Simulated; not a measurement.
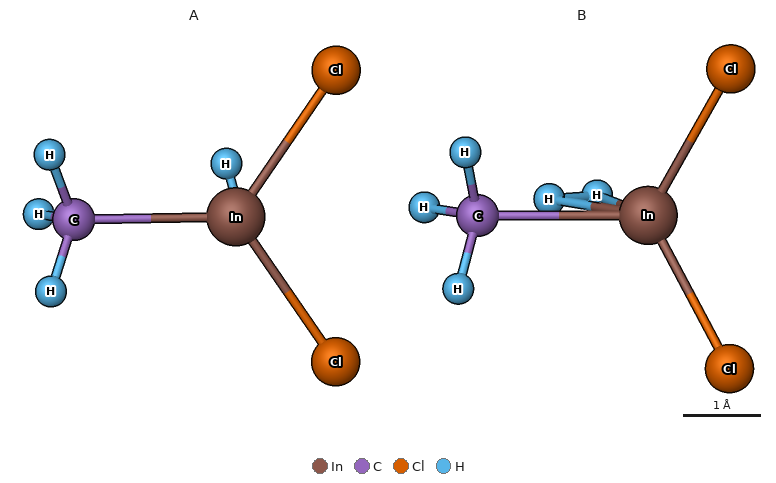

Two geometries of CH5Cl2In (started from a transition state, displaced along its imaginary mode), drawn at one scale. One is the start of a relaxation, the other its converged end. Style: ball-and-stick. Shown face on.

These are results of RKS PBE0-D4/def2-TZVP, not measurements. (force threshold 0.005 eV/Å; at most 200 steps)

### Which geometry has the lower energy?

Structure A is the relaxed one. Over 32 accepted moves (39 points after the start) the energy falls by 30.1 kcal/mol. Largest force component: 2 eV/Å at the start, 0.0013 eV/Å at the end. The line search rejected the trial steps at points 10, 17, 20, 22, 25, 33, 35 of the run, counted from 0. The forces were under the threshold at step 14 (counted from 0), but the run went on from there. The largest move after the best rigid fit is that of an H atom, 1.36 Å. Largest moves by element: H 1.36 Å, In 0.47 Å, C 0.46 Å, Cl 0.34 Å. Some distances before and after: H–In 1.954 → 2.851 Å, H–In 2.161 → 2.818 Å, H–H 0.857 → 0.750 Å, C–In 2.230 → 2.126 Å. Bonds break, among them: H–In (1.95 → 2.85 Å). Bond angles that change, for instance: In–C–H 124.7° → 108.6°, In–C–H 101.1° → 109.4°, C–In–Cl 116.5° → 124.3°.

The PBE0-D4/def2-TZVP run behind this (9 atoms in its input) needed 85 s of wall time on 8 threads of Arm Neoverse V1. Launch command: `dft run in.yaml --threads 8 --pin off --events-out ev --progress --plain --max-ram 19148MiB`. The host was shared with other jobs. The program was a development build.
